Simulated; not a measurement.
# A series of single points on TaO$_{2}$

System: TaO$_{2}$ (slab, 3 atoms in the cell).
Method: DFT PBE+D3(BJ), scalar-relativistic, plane waves, PAW, no spin polarisation.

The 7 runs differ only in the geometry, by a strain of the cell at fixed fractional positions. Against run 4, the strain is εxx = η and εyy = η.

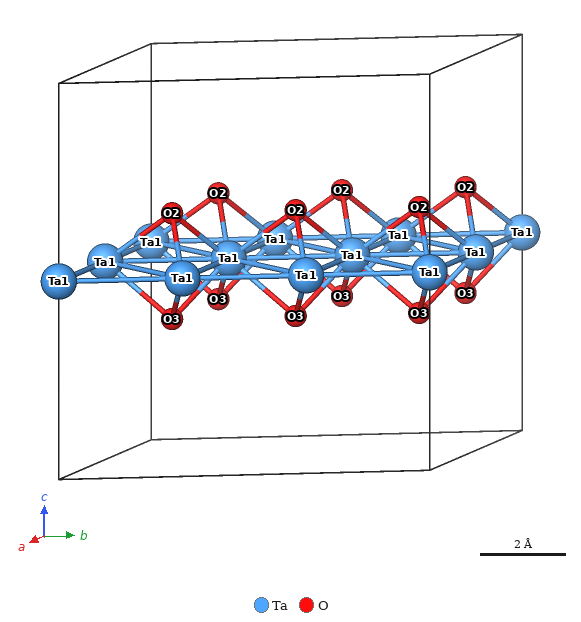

Figure 1. The structure of run 4 (ball-and-stick view of the 2 × 3 repeat of the cell, with the vacuum cut short, seen slightly off an axis; atoms are numbered from 1 in the order of the input).

**Input of run 4**
```yaml
crystal:
  lattice:
    - [2.966, 0.0, 0.0]
    - [-1.483, 2.5686313476, 0.0]
    - [0.0, 0.0, 32.0]
  atoms:
    - { symbol: Ta, position: [0.0, 0.0, 0.5] }
    - { symbol: O, position: [0.3333333333, 0.6666666667, 0.539859375] }
    - { symbol: O, position: [0.3333333333, 0.6666666667, 0.460140625] }
  periodic: [true, true, false]
basis:
  ecutwfc: 420
kpoints:
  mp_grid: { grid: [18, 18, 1] }
hamiltonian:
  xc: pbe
  dispersion: d3bj
scf:
  occupations: { method: gaussian, width: 0.1 }
output:
  forces: true
  stress: true
  eigenvalues: true
```

Command:
```bash
dft run input.yaml --threads 1 --pin off --max-ram 3072MiB --backend cpu --events-out ev --progress --plain --runs-dir out
```

Lattice vectors (Å) and fractional positions of run 4:
```
   2.966000    0.000000    0.000000
  -1.483000    2.568631    0.000000
   0.000000    0.000000   32.000000
Ta  0.000000  0.000000  0.500000
O   0.333333  0.666667  0.539859
O   0.333333  0.666667  0.460141
```

Run 2 differs from it as follows:
```diff
-    - [2.966, 0.0, 0.0]
-    - [-1.483, 2.5686313476, 0.0]
+    - [2.848, 0.0, 0.0]
+    - [-1.424, 2.46644035, 0.0]
```

**Results, with one run withheld**

| run | strain parameter η (%) | free energy per atom, from the lowest run given (meV) |
| --- | --- | --- |
| 1 | −6.0013 | 130.21 |
| 2 | −3.9784 | ? |
| 3 | −1.9892 | 0.00 |
| 4 | 0.0000 | 2.27 |
| 5 | 2.0229 | 41.64 |
| 6 | 4.0121 | 111.56 |
| 7 | 6.0013 | 207.83 |

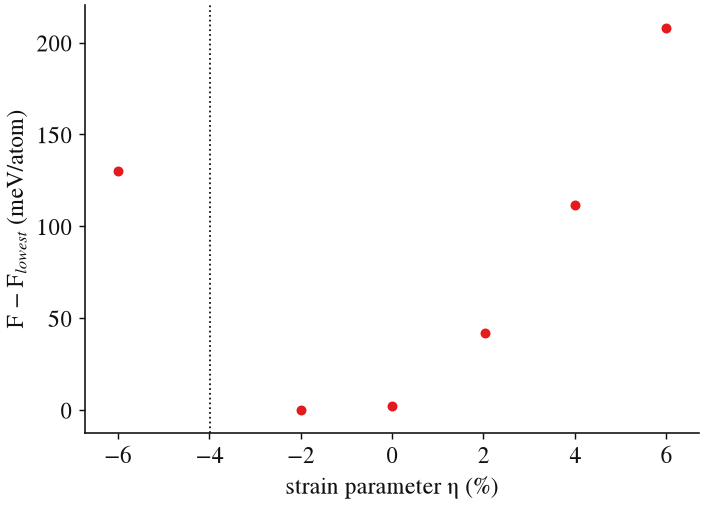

Figure 2. Free energy per atom of the runs given; the dotted line marks run 2.

Estimate the energy of run 2 from the others.

A cubic polynomial in the coordinate, fitted to the 6 runs given, misses them by at most 0.23 meV per atom. With x = η − 0.6743, it reads F = 11.288 + 16.706 x + 4.401 x² − 0.11527 x³ (meV per atom). At run 2 it gives 40.44 meV per atom, and the run itself gives 39.87. The fit has its minimum at η = −1.1000 %. So low a polynomial doesn't follow these energies more closely.

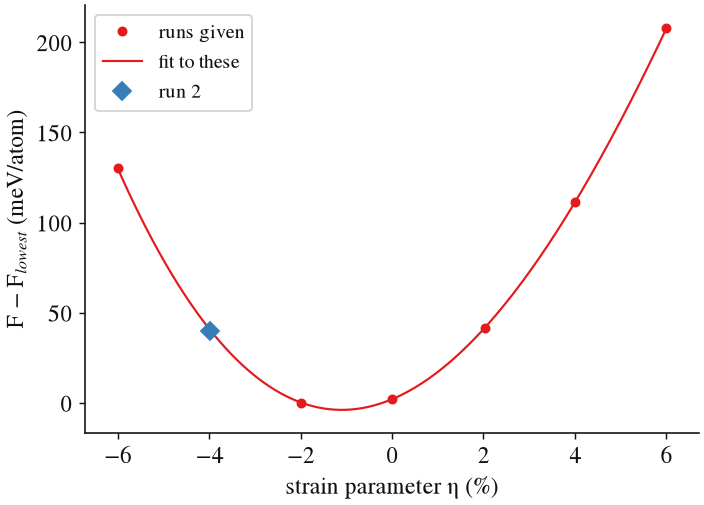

Figure 3. The fit and the withheld run.

**Output, shortened to warnings, some set-up lines, iterations and results (run 2)**
```
Basis set: ecut = 420 eV, 4403 PW (Γ), exchange–correlation on 40×40×432 points (8 copies of the dense FFT grid, shifted against one another)
Symmetry: 12 space group operations
k-points: 37 of 324 (time reversal used)
Initial density: superposition of atomic densities (neutral atoms: chi_scale 0, normalization atom), corrected by the library's trained network
[...]
SCF iter   1: F=—  HF=-11069.188167 eV  |F-HF|=—  |Δ(HF+E_count)|=         —  Δρ=3.53e-3  dr2=3.04e-2  ethr=1.77e-3  ⟨swp⟩=13.8  Hψ=5819  notcnv=0
SCF iter   2: F=—  HF=-11069.187287 eV  |F-HF|=—  |Δ(HF+E_count)|=   8.81e-4  Δρ=1.16e-3  dr2=3.45e-3  ethr=1.22e-4  ⟨swp⟩=3.2  Hψ=1687  notcnv=0  defer=3
SCF iter   3: F=—  HF=-11069.187677 eV  |F-HF|=—  |Δ(HF+E_count)|=   3.90e-4  Δρ=7.16e-4  dr2=1.39e-3  ethr=1.38e-5  ⟨swp⟩=2.8  Hψ=1159  notcnv=0  defer=3
SCF iter   4: F=—  HF=-11069.187472 eV  |F-HF|=—  |Δ(HF+E_count)|=   2.05e-4  Δρ=1.77e-4  dr2=6.03e-5  ethr=5.56e-6  ⟨swp⟩=3.5  Hψ=1165  notcnv=0  defer=3
SCF iter   5: F=—  HF=-11069.187642 eV  |F-HF|=—  |Δ(HF+E_count)|=   1.70e-4  Δρ=9.33e-5  dr2=7.76e-6  ethr=2.41e-7  ⟨swp⟩=3.6  Hψ=1503  notcnv=0  defer=3
SCF iter   6: F=—  HF=-11069.187692 eV  |F-HF|=—  |Δ(HF+E_count)|=   5.03e-5  Δρ=3.30e-5  dr2=9.11e-7  ethr=3.10e-8  ⟨swp⟩=3.6  Hψ=1387  notcnv=0  defer=3
SCF iter   7: F=-11069.187707 eV  HF=-11069.187706 eV  |F-HF|=8.97e-7  |Δ(HF+E_count)|=   1.42e-5  Δρ=8.81e-6  dr2=9.28e-8  ethr=4.00e-10  ⟨swp⟩=12.8  Hψ=5510  notcnv=0
SCF 1 converged in 7 iterations: F = -11069.187707 eV  dr2 = 9.28e-8
SCF converged after 7 iterations
Free energy (F): -11069.187707 eV
Harris-Foulkes:  -11069.187706 eV  (|F-HF|=8.97e-7)
Internal energy: -11069.173200 eV  (E = F + TS)
E sigma→0 (E₀):  -11069.180454 eV
Entropy (-TS):   -0.014508 eV (-4.836 meV/atom)
Fermi energy:    -7.323037 eV
--- Per-component energies (eV) ---
  E_band       = -650.120931
  E_kinetic    = 717.659033
  E_local      = -56345.057323  (includes V_loc(G=0)·N_el)
  E_nonlocal   = 110.682378
  E_hartree    = 27722.022766
  E_xc         = -366.530491
  E_vxc        = -392.971783  (∫ρ·V_xc dr)
  E_paw        = -8712.756392  (= ΣΔE_a)
  E_vpaw       = -184.499122  (= ΣTr[D̂ρ^β])
  E_aug_tail   = 0.005078  (compensation charges beyond the density's cutoff)
  E_ewald      = 25805.260912
  E_disp       = -0.459162  (pairwise vdW)
  E_smearing   = -0.014508  (= −TS)
  E_closure    = 0.000000  (closes the sum)
  Σ components = -11069.187707   (vs F -11069.187707, Δ=0.00e0)
--- Forces (eV/Å), atoms counted from 1 ---
  atom   1  Ta     0.00000000    -0.00000000     0.00000000
  atom   2  O      0.00000000    -0.00000000    -1.42507465
  atom   3  O      0.00000000    -0.00000000     1.42507465
  max |Σ_I F_I| component: 4.44e-16 eV/Å
--- 2D stress c σ (N/m, compression-positive) ---
       10.407450       0.000000       0.000000
       -0.000000      10.407450       0.000000
        0.000000       0.000000       0.000000
  P = ½ c Tr σ = 10.4074 N/m
```

Notes: Spin–orbit coupling is left out, which matters for Ta. The cell holds an odd number of electrons but the run has no spin polarisation, so it comes out as a metal.

Time and hardware: 7 timed runs behind this (PBE+D3(BJ) single point; inputs of 3 atoms) took 7.7 to 8.9 s of wall time each (median 8.1 s), on one thread of Intel Xeon 6975P-C (Granite Rapids). The hosts were shared, and the program was a development build.
